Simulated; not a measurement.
```json
{"atom": "K", "x (Å)": "-0.1288", "y (Å)": "-0.0381", "z (Å)": "-2.8793"}
{"atom": "C", "x (Å)": "0.0440", "y (Å)": "0.0127", "z (Å)": "0.9831"}
{"atom": "N", "x (Å)": "-0.0069", "y (Å)": "-0.0012", "z (Å)": "-0.1587"}
{"atom": "H", "x (Å)": "0.0917", "y (Å)": "0.0266", "z (Å)": "2.0550"}
```

Geometry: PBE0-D4/def2-TZVP.

Method: RKS PBE0-D4/def2-TZVPPD.

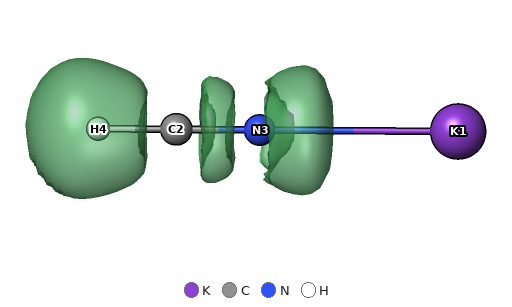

CHKN (charge +1). Isosurface of the electron localisation function at 0.8 (green), seen from one side. Core shells and regions of very low density are left out.

> Describe the localisation domains.

The ELF exceeds this value in one region between bonded C–N atoms (shared pairs), one region around a hydrogen nucleus and one lobe of the valence shell of N pointing towards K.

Values along some short contacts:
C–N (1.14 Å): the ELF peaks at about 0.85 between the atoms; a multiple bond. K–N (2.72 Å): the ELF peaks at about 0.95 in the valence shell of N, 0.7 Å from its nucleus, and drops to about 0.05 between the two atoms; a closed-shell, largely ionic contact.

Time and hardware: the PBE0-D4/def2-TZVPPD run behind this (4 atoms in its input) needed 1.4 s of wall time on 2 threads of Arm Neoverse V1. Command: `dft run in.yaml --threads 2 --pin off --events-out ev --progress --plain --max-ram 5222MiB`. The host was shared with other jobs. The program was a development build.
